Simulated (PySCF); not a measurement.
# Run report: C$_{4}$H$_{10}$O$_{2}$, geometry relaxation (part 1 of 2)

System: C$_{4}$H$_{10}$O$_{2}$, SMILES COCCOC.
Method: PBE0-D3(BJ)/def2-SVP geometry optimisation from a GFN2-xTB Hessian, gas phase (PySCF 2.14.0).

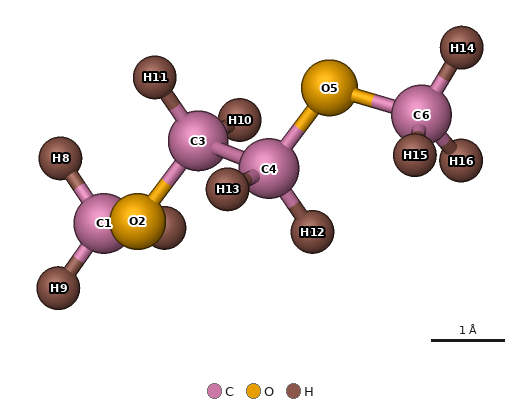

Fig. 1: The structure as given in the input (ball-and-stick view, seen at a tilt; atoms are numbered from 1 in the order of the input).

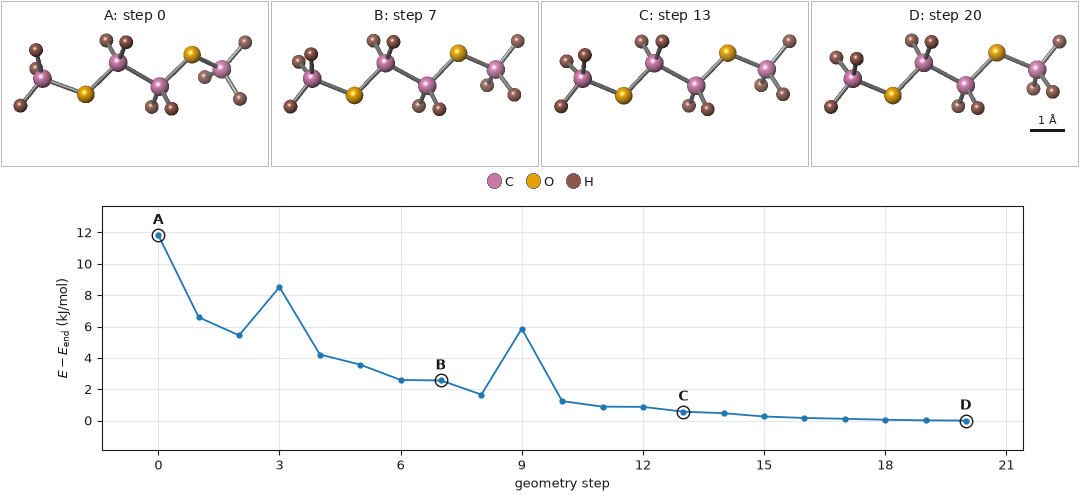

Fig. 2: Frames of the relaxation (ball-and-stick view, seen at a tilt) above the curves, on which the letters mark them (steps are counted from 0).

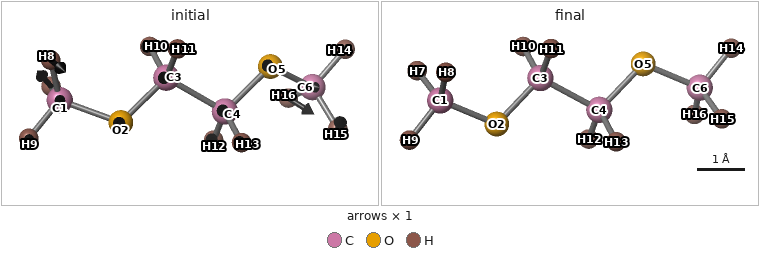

Fig. 3: Before (left) and after (right) the relaxation, at one scale (ball-and-stick view, seen at a tilt). The black arrows give the displacements, at true length. Over 20 geometry steps the energy falls by 11.8 kJ/mol. The largest force component goes from 0.8 to 0.016 eV/Å. The largest move after the best rigid fit is that of H7, 0.70 Å. By element the largest moves are H 0.70 Å, C 0.37 Å, O 0.37 Å. Among the contacts that change: C4–O5 1.407 → 1.394 Å, C1–O2 1.405 → 1.391 Å, C3–C4 1.524 → 1.511 Å, C1–H7 1.097 → 1.109 Å. (Atoms are counted from 1 in the order of the input.)

The input that produced these results follows, with the program's output.

Input
```
{"job": {"kind": "geom", "xc": "PBE0", "basis": "def2-SVP", "d3": "d3bj", "grid": 1, "maxiter": 40}, "charge": 0, "multiplicity": 1}
C      2.961209     0.331905    -0.025911
O      1.714885     0.046409    -0.607381
C      0.648047     0.165887     0.302876
C     -0.468628    -0.774236    -0.135213
O     -1.535450    -0.654602     0.775111
C     -2.302128    -1.827530     0.873325
H      3.182117    -0.355133     0.800387
H      2.997239     1.360257     0.354616
H      3.705120     0.208226    -0.810013
H      0.971388    -0.099948     1.320359
H      0.268436     1.198271     0.326152
H     -0.089410    -1.806730    -0.158345
H     -0.792335    -0.508429    -1.152533
H     -3.090344    -1.623638     1.595082
H     -2.749352    -2.093135    -0.092696
H     -1.695109    -2.672172     1.222388
```

The first line tells a small driver script what to run in PySCF; the rest is the geometry in Å.

Launched with:
```bash
OMP_NUM_THREADS=1 python <driver script> task.json out
```

What the program printed
```
step      E/eV     max force
  0     -8388.59478   0.9027
  1     -8388.64908   0.3862
  2     -8388.66101   0.6010
  3     -8388.62910   0.7603
  4     -8388.67369   0.3593
  5     -8388.68039   0.1348
  6     -8388.69053   0.1759
  7     -8388.69086   0.4311
  8     -8388.70018   0.4205
  9     -8388.65659   1.1668
 10     -8388.70450   0.1463
 11     -8388.70817   0.0855
 12     -8388.70832   0.3236
 13     -8388.71149   0.0944
 14     -8388.71251   0.1273
 15     -8388.71468   0.0648
 16     -8388.71565   0.0897
 17     -8388.71620   0.0809
 18     -8388.71683   0.0653
 19     -8388.71723   0.0612
 20     -8388.71737   0.0186
```

Trajectory as extended XYZ (Å, eV, eV/Å), 21 frames, from step=0 to step=20
```
16
Properties=species:S:1:pos:R:3:forces:R:3 step=0 energy=-8388.59478
C     2.9612    0.3319   -0.0259   -0.7860  -0.0660  -0.4300
O     1.7149    0.0464   -0.6074   -0.0030  -0.0510   0.4010
C     0.6480    0.1659    0.3029    0.0290  -0.3660  -0.5950
C    -0.4686   -0.7742   -0.1352   -0.0780   0.4450   0.5370
O    -1.5354   -0.6546    0.7751    0.2080  -0.3360  -0.1130
C    -2.3021   -1.8275    0.8733    0.3940   0.8020  -0.1280
H     3.1821   -0.3551    0.8004    0.1370  -0.1870   0.2590
H     2.9972    1.3603    0.3546    0.1290   0.3100   0.1230
H     3.7051    0.2082   -0.8100    0.3660   0.0020  -0.1880
H     0.9714   -0.0999    1.3204   -0.0440  -0.0870   0.2180
H     0.2684    1.1983    0.3262   -0.0890   0.2290   0.1130
H    -0.0894   -1.8067   -0.1583    0.1780  -0.1580  -0.0310
H    -0.7923   -0.5084   -1.1525   -0.0200  -0.0250  -0.2700
H    -3.0903   -1.6236    1.5951   -0.3330  -0.0580   0.2280
H    -2.7494   -2.0931   -0.0927   -0.2120  -0.1540  -0.2390
H    -1.6951   -2.6722    1.2224    0.1260  -0.3000   0.1160
16
Properties=species:S:1:pos:R:3:forces:R:3 step=1 energy=-8388.64908
C     2.9606    0.3584   -0.0465   -0.2620  -0.0810  -0.0830
O     1.7251   -0.0132   -0.5875    0.0940   0.0480   0.2460
C     0.6632    0.1451    0.3113   -0.0020  -0.1520  -0.1670
C    -0.4507   -0.8007   -0.0925    0.0180   0.1320   0.1760
O    -1.4816   -0.6946    0.8482   -0.0680  -0.3590  -0.1250
C    -2.3294   -1.8113    0.8518    0.2510   0.1900  -0.0250
H     3.2214   -0.2619    0.8357    0.0120   0.0420  -0.0330
H     2.9812    1.4203    0.2659    0.0090   0.0280  -0.0170
H     3.7187    0.2035   -0.8224    0.1130   0.0140  -0.0530
H     0.9729   -0.1018    1.3446   -0.0250  -0.0320   0.0380
H     0.2927    1.1879    0.3214   -0.0160   0.0590   0.0330
H    -0.0435   -1.8299   -0.1226    0.0570  -0.0060  -0.0080
H    -0.8050   -0.5591   -1.1135   -0.0060  -0.0170  -0.0500
H    -3.1031   -1.6314    1.6070   -0.1040  -0.0270   0.0460
H    -2.8182   -1.9745   -0.1314    0.0250   0.0350   0.0730
H    -1.7787   -2.7413    1.1188   -0.0970   0.1280  -0.0500
16
Properties=species:S:1:pos:R:3:forces:R:3 step=2 energy=-8388.66101
C     2.9652    0.4028   -0.0715   -0.1230  -0.0710   0.2030
O     1.7383   -0.0825   -0.5540    0.4770   0.2520   0.2650
C     0.6881    0.0853    0.3489   -0.0260   0.0240   0.0330
C    -0.4382   -0.8295   -0.0709   -0.0090  -0.0270  -0.0290
O    -1.4747   -0.7130    0.8554   -0.1320  -0.2420   0.0100
C    -2.3643   -1.7908    0.8332    0.0860  -0.0430  -0.0490
H     3.2810   -0.1283    0.8693   -0.1670   0.2630  -0.4390
H     2.9475    1.5020    0.1476   -0.0830  -0.4070  -0.1010
H     3.7228    0.2160   -0.8481   -0.0330   0.0270   0.0560
H     0.9925   -0.1901    1.3794   -0.0100  -0.0020  -0.0110
H     0.3395    1.1392    0.3874    0.0130  -0.0460  -0.0110
H    -0.0401   -1.8635   -0.1081   -0.0110  -0.0070   0.0110
H    -0.7760   -0.5790   -1.0975    0.0120   0.0030   0.0040
H    -3.1328   -1.6095    1.5992    0.0190  -0.0020  -0.0290
H    -2.8723   -1.9100   -0.1514    0.1140   0.0590   0.1550
H    -1.8506   -2.7536    1.0694   -0.1250   0.2170  -0.0690
16
Properties=species:S:1:pos:R:3:forces:R:3 step=3 energy=-8388.62910
C     2.9508    0.4192   -0.1039    0.6940   0.1000   0.2160
O     1.7158    0.0081   -0.5507   -0.2400  -0.2450  -0.4860
C     0.6835    0.0750    0.3755    0.0320   0.5110   0.4820
C    -0.4028   -0.8658   -0.0592   -0.1030  -0.4100  -0.5950
O    -1.4853   -0.7142    0.7964    0.2030   0.6380   0.3220
C    -2.3812   -1.7539    0.8233   -0.5230  -0.5330   0.1430
H     3.3091   -0.2027    0.7421    0.0100   0.0200   0.0360
H     2.9642    1.4720    0.2347   -0.0780   0.1100   0.0250
H     3.6985    0.3288   -0.9176   -0.3480  -0.0430   0.0880
H     1.0078   -0.2369    1.3946    0.0740   0.0700  -0.1520
H     0.2825    1.1147    0.4828    0.0880  -0.2870  -0.0880
H     0.0205   -1.8970   -0.0329   -0.1820   0.0940   0.0400
H    -0.6825   -0.6752   -1.1266    0.0710   0.0130   0.3070
H    -3.2030   -1.5327    1.5332    0.3010   0.1330  -0.1270
H    -2.8466   -1.9491   -0.1570   -0.0510  -0.0030  -0.2390
H    -1.9057   -2.6949    1.1534    0.0520  -0.1670   0.0260
16
Properties=species:S:1:pos:R:3:forces:R:3 step=4 energy=-8388.67369
C     2.9637    0.4062   -0.0735    0.0000  -0.0060   0.0060
O     1.7421   -0.0518   -0.5617    0.0790  -0.0080  -0.0100
C     0.6884    0.0901    0.3405    0.0200   0.0120   0.0530
C    -0.4219   -0.8517   -0.0619    0.0320  -0.0300  -0.0210
O    -1.4476   -0.7311    0.8748   -0.2490  -0.2570  -0.0320
C    -2.3699   -1.7823    0.8330    0.1260  -0.0420  -0.0220
H     3.2843   -0.1649    0.8218    0.0000   0.0450   0.0020
H     2.9389    1.4807    0.2003   -0.0270  -0.0240  -0.0220
H     3.7213    0.2673   -0.8580   -0.0310   0.0050  -0.0190
H     0.9980   -0.1704    1.3727    0.0150  -0.0010  -0.0040
H     0.3138    1.1334    0.3712   -0.0090   0.0050   0.0080
H    -0.0119   -1.8821   -0.0850   -0.0010   0.0040   0.0020
H    -0.7715   -0.6216   -1.0896    0.0010   0.0030   0.0160
H    -3.1477   -1.5803    1.5839    0.0250   0.0110  -0.0150
H    -2.8637   -1.8864   -0.1601    0.1270   0.0700   0.1460
H    -1.8906   -2.7599    1.0796   -0.1090   0.2140  -0.0860
16
Properties=species:S:1:pos:R:3:forces:R:3 step=5 energy=-8388.68039
C     2.9640    0.4324   -0.0939   -0.0550  -0.0800   0.0220
O     1.7453   -0.0716   -0.5484    0.1160   0.0350  -0.0040
C     0.7056    0.0490    0.3738    0.0220   0.0140   0.0460
C    -0.4159   -0.8697   -0.0530   -0.0190  -0.0380   0.0040
O    -1.4693   -0.7248    0.8504    0.0430   0.0940   0.0670
C    -2.3896   -1.7659    0.8229   -0.0150   0.0180   0.0670
H     3.3299   -0.1268    0.7922   -0.0060   0.0590  -0.0090
H     2.9051    1.5040    0.1799   -0.0310   0.0130  -0.0050
H     3.7059    0.3229   -0.8982   -0.0500  -0.0110  -0.0220
H     1.0299   -0.2442    1.3936    0.0010   0.0070  -0.0150
H     0.3351    1.0929    0.4416    0.0040  -0.0150  -0.0010
H    -0.0305   -1.9091   -0.0662   -0.0060  -0.0090   0.0040
H    -0.7283   -0.6285   -1.0893   -0.0010  -0.0020  -0.0090
H    -3.1974   -1.5358    1.5336    0.0400   0.0420  -0.0180
H    -2.8371   -1.9061   -0.1768   -0.0590  -0.0070  -0.1210
H    -1.9271   -2.7233    1.1259    0.0150  -0.1170  -0.0070
16
Properties=species:S:1:pos:R:3:forces:R:3 step=6 energy=-8388.69053
C     2.9642    0.4550   -0.1194    0.0440  -0.0100   0.1190
O     1.7480   -0.0830   -0.5329    0.0380   0.0040   0.0220
C     0.7208    0.0328    0.4051    0.0310   0.0550   0.0450
C    -0.3921   -0.9027   -0.0043   -0.0380  -0.0990  -0.0830
O    -1.4489   -0.7563    0.8936   -0.0990  -0.0700   0.0310
C    -2.4180   -1.7553    0.7965    0.0660  -0.0600  -0.0540
H     3.3522   -0.0551    0.7920   -0.0460   0.0930  -0.1420
H     2.8991    1.5408    0.1049   -0.0430  -0.0720  -0.0210
H     3.6922    0.3174   -0.9340   -0.0500  -0.0120   0.0460
H     1.0619   -0.2484    1.4229    0.0190   0.0100  -0.0240
H     0.3367    1.0727    0.4709    0.0170  -0.0390  -0.0140
H     0.0040   -1.9402   -0.0025   -0.0300   0.0260  -0.0020
H    -0.7045   -0.6811   -1.0474    0.0150  -0.0020   0.0550
H    -3.2172   -1.5317    1.5192    0.0490   0.0340  -0.0260
H    -2.8712   -1.8118   -0.2180    0.0810   0.0250   0.1190
H    -2.0013   -2.7579    1.0416   -0.0540   0.1160  -0.0730
16
Properties=species:S:1:pos:R:3:forces:R:3 step=7 energy=-8388.69086
C     2.9567    0.4740   -0.1162    0.1060   0.2120   0.0830
O     1.7743   -0.1392   -0.5178    0.0020   0.0250   0.0870
C     0.7383   -0.0016    0.4049   -0.0380  -0.0230   0.0530
C    -0.3817   -0.9340    0.0056    0.0580  -0.0100  -0.0420
O    -1.4213   -0.7818    0.9223    0.0510  -0.0740  -0.1270
C    -2.4236   -1.7362    0.7902   -0.1610  -0.2700  -0.1350
H     3.3563    0.0355    0.8287   -0.0930   0.0940  -0.1780
H     2.8357    1.5754    0.0451    0.0170  -0.3440  -0.0610
H     3.6981    0.3169   -0.9146   -0.0010   0.0450   0.0640
H     1.0688   -0.2671    1.4306    0.0080   0.0070  -0.0200
H     0.3615    1.0414    0.4505    0.0120  -0.0120  -0.0180
H     0.0084   -1.9738   -0.0005   -0.0330   0.0280   0.0080
H    -0.7076   -0.7086   -1.0321   -0.0060   0.0040   0.0470
H    -3.1785   -1.5154    1.5621    0.0060  -0.1280  -0.0960
H    -2.9233   -1.7120   -0.2146    0.2230   0.0540   0.3650
H    -2.0363   -2.7783    0.9439   -0.1510   0.3920  -0.0300
16
Properties=species:S:1:pos:R:3:forces:R:3 step=8 energy=-8388.70018
C     2.9548    0.5081   -0.1377   -0.2080   0.0220   0.0420
O     1.7804   -0.1601   -0.5128    0.3450   0.2060   0.1240
C     0.7622   -0.0512    0.4332    0.0000  -0.0150   0.0370
C    -0.3706   -0.9637    0.0220    0.0220   0.0210   0.0400
O    -1.4203   -0.7790    0.9226   -0.1060  -0.1320  -0.0570
C    -2.4459   -1.7146    0.7793    0.0780  -0.0040   0.0270
H     3.4024    0.0731    0.7850   -0.1120   0.1010  -0.1230
H     2.7826    1.5980    0.0400    0.0230  -0.3100  -0.0380
H     3.6836    0.4006   -0.9539   -0.0380  -0.0020  -0.0150
H     1.1150   -0.3447    1.4442   -0.0200   0.0110  -0.0190
H     0.3853    0.9900    0.5143    0.0080  -0.0230  -0.0120
H    -0.0106   -2.0135    0.0235   -0.0120   0.0150   0.0020
H    -0.6753   -0.7284   -1.0185   -0.0070  -0.0010   0.0040
H    -3.2463   -1.4547    1.4875    0.0350  -0.0050  -0.0020
H    -2.8750   -1.7182   -0.2437    0.0340   0.0270   0.0240
H    -2.0967   -2.7460    1.0032   -0.0430   0.0880  -0.0320
```

The PySCF run behind this (16 atoms in its input) needed 73 s on one thread of AMD EPYC 9B45, with a peak memory of 0.49 GiB. The host was shared with other jobs.
